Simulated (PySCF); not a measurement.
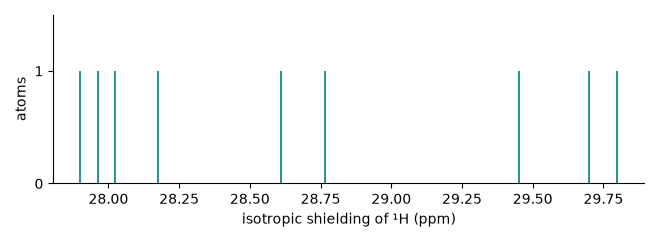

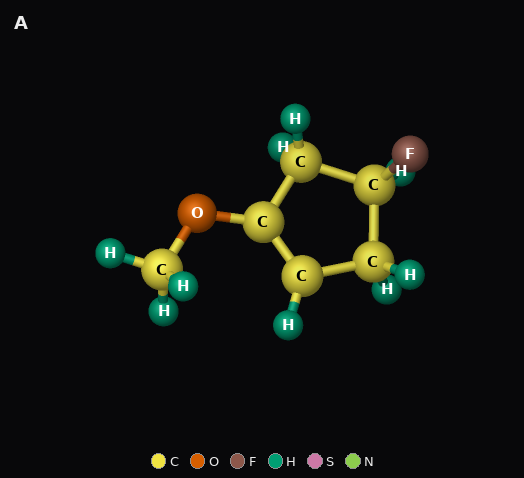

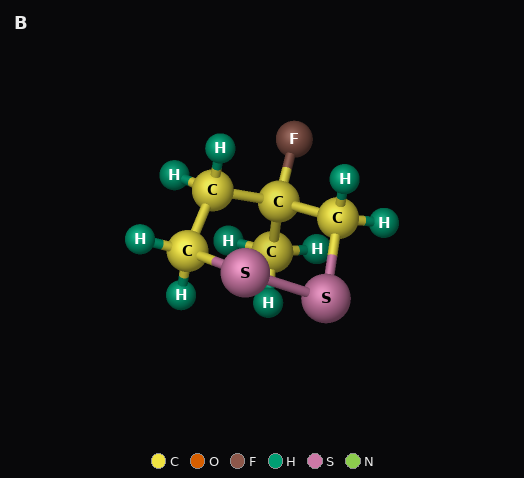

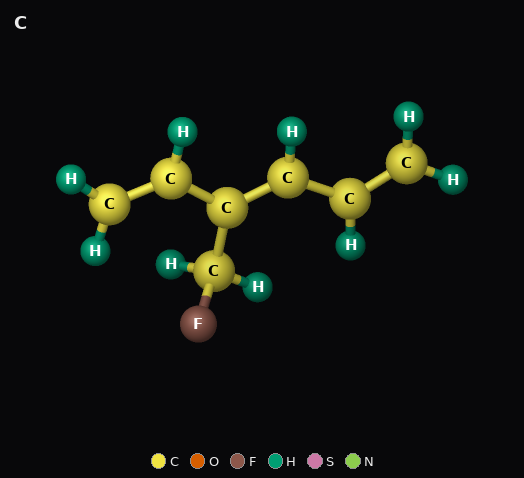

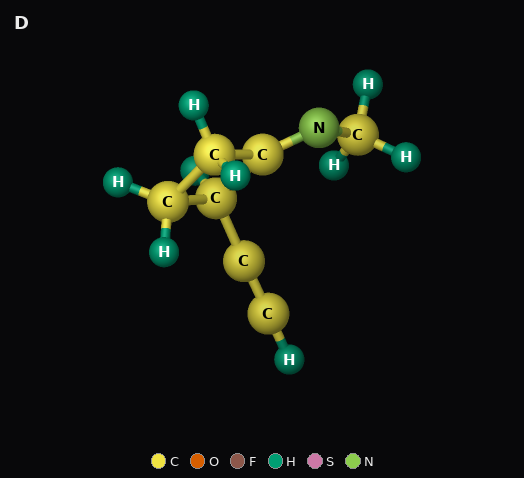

The sticks are computed shieldings of one of the molecules, for one fixed geometry (GFN2-xTB) with near-equal lines merged to their mean. Low shielding means a high chemical shift. Method: GIAO PBE0/pcSseg-1 NMR shielding, non-relativistic, gas phase (PySCF 2.14.0).

### Match the spectrum to a structure.

D, `C#C[C@H]1CC/C1=N/C`. Its 9 H atoms give lines at 27.90, 27.96, 28.02, 28.18, 28.61, 28.77, 29.45, 29.70, 29.80 ppm.

Run times: 4 timed runs behind this (PBE0/pcSseg-1 NMR shielding; inputs of 17 atoms) needed 20 to 42 s of wall time each, on one thread of various Arm Neoverse processors. The hosts were shared with other jobs.
